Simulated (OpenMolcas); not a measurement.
# GaHClO (SMILES [O][GaH][Cl]): a chain of runs, part 2 of 4

OpenMolcas 26.06. Earlier steps stand in the parts before.

### Step 4. The energy along one coordinate at CASPT2(3,3)/ANO-RCC-VDZP (DKH2, ipea shift 0.25 Eh, pt2 variant SS) (run 3)

Contents of step3.input:

```
* ClGaHO CASPT2
>>> COPY $CurrDir/step2.RasOrb $Project.RasOrb
>>> ForEach K in (1, 2, 3, 4, 5, 6, 7, 8, 9)
&GATEWAY
Coord
$CurrDir/point$K.xyz
Basis
ANO-RCC-VDZP
Group
NoSym
&SEWARD
&RASSCF
FileOrb
$Project.RasOrb
Spin
2
Nactel
3 0 0
Inactive
27
Ras2
3
OrbListing
Nothing
&CASPT2
Imaginary
0.2
Frozen
15
>>> EndDo
```

Run with:

```console
$ export MOLCAS_MEM=1860
$ pymolcas step3.input > step3.log
```

Standard output:

```text
--- Start Module: gateway ---

                                              &GATEWAY

                       available to each process: 1.9 GB of memory, 1 thread

++    Symmetry information:
      ---------------------

                    Character Table for C1

                             E
                    a        1  x, y, xy, Rz, z, xz, Ry, yz, Rx, I
--

++    Basis set information:
      ----------------------

      Basis set label: O.ANO-RCC...3S2P1D.

      Electronic valence basis set:
      ------------------
      Associated Effective Charge   8.000000 au
      Associated Actual Charge      8.000000 au
      Nuclear Model: Point charge

      Shell  nPrim  nBasis  Cartesian Spherical Contaminant
         s      14       3        X
         p       9       2        X
         d       4       1                 X

      Basis set label: GA.ANO-RCC...5S4P2D.

      Electronic valence basis set:
      ------------------
      Associated Effective Charge  31.000000 au
      Associated Actual Charge     31.000000 au
      Nuclear Model: Point charge

      Shell  nPrim  nBasis  Cartesian Spherical Contaminant
         s      20       5        X
         p      17       4        X
         d      11       2                 X

      Basis set label: CL.ANO-RCC...4S3P1D.

      Electronic valence basis set:
      ------------------
      Associated Effective Charge  17.000000 au
      Associated Actual Charge     17.000000 au
      Nuclear Model: Point charge

      Shell  nPrim  nBasis  Cartesian Spherical Contaminant
         s      17       4        X
         p      12       3        X
         d       5       1                 X

      Basis set label: H.ANO-RCC...2S1P.

      Electronic valence basis set:
      ------------------
      Associated Effective Charge   1.000000 au
      Associated Actual Charge      1.000000 au
      Nuclear Model: Point charge

      Shell  nPrim  nBasis  Cartesian Spherical Contaminant
         s       8       2        X
         p       4       1        X
--

++    Molecular structure info:
      -------------------------

                    ************************************************
                    **** Cartesian Coordinates / bohr, angstrom ****
                    ************************************************

     Center  Label                x              y              z                     x              y              z
        1      O1              -2.953685      -0.172991      -0.372512             -1.563023      -0.091543      -0.197125
        2      GA2              0.058393       0.272687      -0.115651              0.030900       0.144300      -0.061200
        3      CL3              1.985535      -2.942870       1.339438              1.050700      -1.557300       0.708800
        4      H4               1.348698       2.778842      -0.861148              0.713700       1.470500      -0.455700

                    ***************************************
                    *    InterNuclear Distances / bohr    *
                    ***************************************

               1 O1            2 GA2           3 CL3           4 H4
    1 O1       0.000000
    2 GA2      3.055687        0.000000
    3 CL3      5.915987        4.021315        0.000000
    4 H4       5.240476        2.915727        6.163290        0.000000

                    *******************************************
                    *    InterNuclear Distances / angstrom    *
                    *******************************************

               1 O1            2 GA2           3 CL3           4 H4
    1 O1       0.000000
    2 GA2      1.617000        0.000000
    3 CL3      3.130606        2.127988        0.000000
    4 H4       2.773140        1.542936        3.261472        0.000000
--

            Nuclear Potential Energy            250.11720370 au

--- Stop Module: gateway /rc=_RC_ALL_IS_WELL_ ---

--- Start Module: seward ---

                                              &SEWARD

                       available to each process: 1.9 GB of memory, 1 thread

               SEWARD will generate:
                  Multipole Moment integrals up to order  2
                  Kinetic Energy integrals
                  Nuclear Attraction integrals (point charge)
                  One-Electron Hamiltonian integrals
                  Velocity integrals
                  Relativistic Douglas-Kroll-Hess integrals:
                    - Parametrization         : EXP
                    - DKH order of Hamiltonian: 2
                    - DKH order of Properties : 0
                         - multipole moment operators
                         - electric potential operators
                         - contact operators
                  Orbital angular momentum around (  0.2281  -0.6955   0.2650 )
                  Velocity quadrupole around (  0.2281  -0.6955   0.2650 )
                  Atomic mean-field integrals
                  Two-Electron Repulsion integrals

                   Integrals are discarded if absolute value <: 1.00E-14
                   Integral cutoff threshold is set to       <: 1.00E-16

            Nuclear Potential Energy            250.11720370 au

      Basis set specifications :
      Symmetry species         a
      Basis functions           64

--- Stop Module: seward /rc=_RC_ALL_IS_WELL_ ---
--- Module seward spent 6 seconds ---

--- Start Module: rasscf ---

                                              &RASSCF

                       available to each process: 1.9 GB of memory, 1 thread

      Header of the ONEINT file:
      --------------------------

      OrdInt status: non-squared

[... 88 lines left out ...]
      Convergence after 13 iterations
[... 12 lines left out ...]
      conf/sym  111     Coeff  Weight
[... 14 lines left out ...]
      RASSCF energy for state  1                  -2478.61316946
[... 42 lines left out ...]
      Dipole Moment (debye):
[... 136 lines left out ...]
      Imaginary shift                            0.20
[... 49 lines left out ...]
      Total energy:           -2479.1596456087
[... 266 lines left out ...]
                                         RASSCF iterations: Energy and convergence statistics
[... 22 lines left out ...]
      energy=   -2478.635831
[... 11 lines left out ...]
++    Final optimization conditions:
[... 17 lines left out ...]
      Von Neumann Entropy (Root   1) =  0.59723
[... 120 lines left out ...]
 ###    WARNING: User changed nr of frozen orbitals.                         ###
[... 89 lines left out ...]
      Reference energy:       -2478.6358310707
[... 202 lines left out ...]
      Nuclear repulsion energy =  233.28223045
[... 89 lines left out ...]
      printout of CI-coefficients larger than  0.05 for root  1
[... 10 lines left out ...]
      *                                                    Final results                                                     *
[... 19 lines left out ...]
::    RASSCF root number  1 Total energy:  -2478.62917594
[... 109 lines left out ...]
      Spin density orbitals for root   1 are written to the SPDORB.1 file
[... 99 lines left out ...]
  FINAL CASPT2 RESULT:
[... 30 lines left out ...]
::    CASPT2 Root  1     Total energy:  -2479.16993850
[... 260 lines left out ...]
      Note: transformation to natural orbitals
[... 9 lines left out ...]
      Natural orbitals and occupation numbers for root  1
[... 20 lines left out ...]
      Final state energy(ies):
[... 112 lines left out ...]
      Natural orbitals for root   1 are written to the RASORB.1 file
[... 72 lines left out ...]
 Compute H0 matrices for state    1
[... 34 lines left out ...]
      Reference weight:           0.86372
[... 275 lines left out ...]
      Convergence after 18 iterations
[... 12 lines left out ...]
      conf/sym  111     Coeff  Weight
[... 16 lines left out ...]
      RASSCF energy for state  1                  -2478.56880113
[... 42 lines left out ...]
      Dipole Moment (debye):
[... 134 lines left out ...]
      Imaginary shift                            0.20
[... 49 lines left out ...]
      Total energy:           -2479.0977240211
[... 266 lines left out ...]
                                         RASSCF iterations: Energy and convergence statistics
[... 22 lines left out ...]
      energy=   -2478.546366
[... 13 lines left out ...]
++    Final optimization conditions:
[... 17 lines left out ...]
      Von Neumann Entropy (Root   1) =  1.31251
[... 121 lines left out ...]
 ###    WARNING: User changed nr of frozen orbitals.                         ###
[... 87 lines left out ...]
      Reference energy:       -2478.5463659707
[... 202 lines left out ...]
      Nuclear repulsion energy =  196.78071667
[... 89 lines left out ...]
      printout of CI-coefficients larger than  0.05 for root  1
[... 11 lines left out ...]
      *                                                    Final results                                                     *
[... 19 lines left out ...]
::    RASSCF root number  1 Total energy:  -2478.53827338
[... 111 lines left out ...]
      Spin density orbitals for root   1 are written to the SPDORB.1 file
[... 96 lines left out ...]
  FINAL CASPT2 RESULT:
[... 30 lines left out ...]
::    CASPT2 Root  1     Total energy:  -2479.05005012
[... 260 lines left out ...]
      Note: transformation to natural orbitals
[... 10 lines left out ...]
      Natural orbitals and occupation numbers for root  1
[... 20 lines left out ...]
      Final state energy(ies):
[... 113 lines left out ...]
      Natural orbitals for root   1 are written to the RASORB.1 file
[... 72 lines left out ...]
 Compute H0 matrices for state    1
[... 32 lines left out ...]
      Reference weight:           0.87101
[... 275 lines left out ...]
      Convergence after  8 iterations
[... 12 lines left out ...]
      conf/sym  111     Coeff  Weight
[... 16 lines left out ...]
      RASSCF energy for state  1                  -2478.53574624
[... 42 lines left out ...]
      Dipole Moment (debye):
[... 62 lines left out ...]
      NBO located      1.000 non-bonded electrons on atom GA2
      NBO located      1.000 non-bonded electrons on atom GA2
      NBO located      1.000 non-bonded electrons on atom GA2
      NBO located      1.000 non-bonded electrons on atom GA2
      NBO located      1.000 non-bonded electrons on atom GA2
      NBO located      1.000 non-bonded electrons on atom GA2
      NBO located      1.009 non-bonded electrons on atom CL3
      NBO located      1.000 non-bonded electrons on atom CL3
      NBO located      1.000 non-bonded electrons on atom CL3
      NBO located      1.000 non-bonded electrons on atom CL3
      NBO located      1.000 non-bonded electrons on atom CL3
      NBO located      1.000 non-bonded electrons on atom CL3
      The remaining    6.862 electrons are to be considered as diffuse
--

--

      Average orbitals are written to the RASORB file
      Natural orbitals for root   1 are written to the RASORB.1 file
      Spin density orbitals for root   1 are written to the SPDORB.1 file

--- Stop Module: rasscf /rc=_RC_ALL_IS_WELL_ ---
--- Module rasscf spent 1 second ---

--- Start Module: caspt2 ---

                                              &CASPT2

                       available to each process: 1.9 GB of memory, 1 thread

 ###############################################################################
 ###    WARNING: User changed nr of frozen orbitals.                         ###
 ###############################################################################

++    Wave function specifications:
      -----------------------------

      Number of closed shell electrons          24
      Number of electrons in active shells       3
      Max number of holes in RAS1 space          0
      Max number of electrons in RAS3 space      0
      Number of inactive orbitals               12
      Number of active orbitals                  3
      Number of secondary orbitals              34
      Spin quantum number                      0.5
      State symmetry                             1
      Number of CSFs                             8
      Number of CASSCF root(s) available         1
      CASPT2 state passed to geometry opt.       1
      A file JOBMIX will be created
      This is a CASSCF or RASSCF reference function
--

++    Orbital specifications:
      -----------------------

      Symmetry species                           1
                                                 a
      Frozen orbitals                           15
      Inactive orbitals                         12
      Active orbitals                            3
      Secondary orbitals                        34
      Deleted orbitals                           0
      Number of basis functions                 64
--

++    CASPT2 specifications:
      ----------------------

      Type of calculation                        SS-CASPT2
      Fock operator                              state-specific
      IPEA shift                                 0.25
      Real shift                                 0.00
      Imaginary shift                            0.20
      The input orbitals will be transformed to quasi-canonical
--

--------------------------------------------------------------------------------
 Estimated memory requirements:
  POLY3 :                   250248
  RHS:                      301212
  SIGMA :                   342820
  PRPCTL:                        0
 Available workspace:    232488678

++ CASPT2 computation for group   1

********************************************************************************
 Multi-State initialization phase begins for group   1
--------------------------------------------------------------------------------
********************************************************************************
 Compute H0 matrices for state    1
--------------------------------------------------------------------------------
--------------------------------------------------------------------------------
 H0 matrices have been computed.

********************************************************************************
  CASPT2 EQUATION SOLUTION
--------------------------------------------------------------------------------

  Total nr of CASPT2 parameters:
   Before reduction:      154245
   After  reduction:      150582

 Variance of |WF0>:       2.3353515503

 The contributions to the second order correlation energy in atomic units.
-----------------------------------------------------------------------------------------------------------------------------
  IT.      VJTU        VJTI        ATVX        AIVX        VJAI        BVAT        BJAT        BJAI        TOTAL       RNORM
-----------------------------------------------------------------------------------------------------------------------------
   1    -0.000000   -0.000003   -0.000004   -0.023701   -0.019614   -0.006937   -0.055051   -0.400504   -0.505816    0.001898
   2    -0.000000   -0.000003   -0.000005   -0.023733   -0.019621   -0.006969   -0.055192   -0.400511   -0.506034    0.000098
   3    -0.000000   -0.000003   -0.000005   -0.023734   -0.019621   -0.006970   -0.055193   -0.400511   -0.506037    0.000011
   4    -0.000000   -0.000003   -0.000005   -0.023734   -0.019621   -0.006970   -0.055192   -0.400511   -0.506036    0.000001
-----------------------------------------------------------------------------------------------------------------------------

  FINAL CASPT2 RESULT:

      Reference energy:       -2478.5357462435
      E2 (Non-variational):      -0.5060360650
      Shift correction:          -0.0022898704
      E2 (Variational):          -0.5083259354
      Total energy:           -2479.0440721790
      Residual norm:              0.0000001931
      Reference weight:           0.87122

      Contributions to the CASPT2 correlation energy
      Active & Virtual Only:         -0.0069740610
      One Inactive Excited:          -0.0789265144
      Two Inactive Excited:          -0.4201354896

++ Denominators, etc.
--------------------------------------------------------------------------------------------------------------
 Report on small energy denominators, large coefficients, and large energy contributions.
CASE  SYMM ACTIVE-MIX  NON-ACTIVE INDICES          DENOMINATOR     RHS VALUE       COEFFICIENT     CONTRIBUTION
VJTU     1  Mu1.0001  In1.024                       0.29310849     -0.00000000      0.00000000     -0.00000000
VJTU     1  Mu1.0001  In1.025                       0.21174467      0.00000030     -0.00000290     -0.00000000
VJTU     1  Mu1.0002  In1.025                       0.28316637      0.00002270     -0.00016381     -0.00000000
[... 31 lines of this table left out ...]
BJAIM    1  Se1.044 In1.026 Se1.044 In1.027         2.34302592     -0.14764518      0.06258011     -0.00923965
--

   (Skipping property calculation,
    use PROP keyword to activate)
--

  Total CASPT2 energies:
::    CASPT2 Root  1     Total energy:  -2479.04407218

  A NEW JOBIPH FILE NAMED 'JOBMIX' IS PREPARED.
********************************************************************************
--- Stop Module: caspt2 /rc=_RC_ALL_IS_WELL_ ---

>>> END FOREACH

.##################.
.# Happy landing! #.
.##################.

    Timing: Wall=81.64 User=71.08 System=10.32
```

Wall time 82 s (1 thread of Intel Xeon 6975P-C (Granite Rapids), shared host); peak memory 0.41 GiB.

The scan, from its lowest point:

| Ga2–O1 (Å) | energy (kJ/mol) |
| --- | --- |
| 1.617 | 51.1 |
| 1.796 | 0.0 |
| 1.976 | 24.0 |
| 2.245 | 104.7 |
| 2.605 | 213.6 |
| 3.054 | 300.0 |
| 3.593 | 338.8 |
| 4.311 | 351.2 |
| 5.389 | 354.5 |

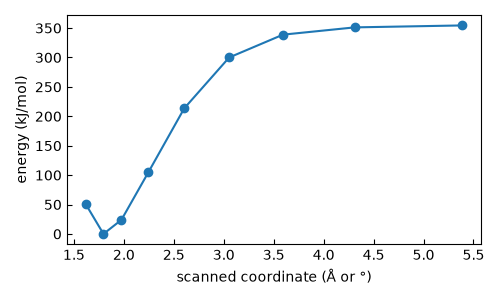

Energy along the scan.

(Part 2 of 4 ends here.)
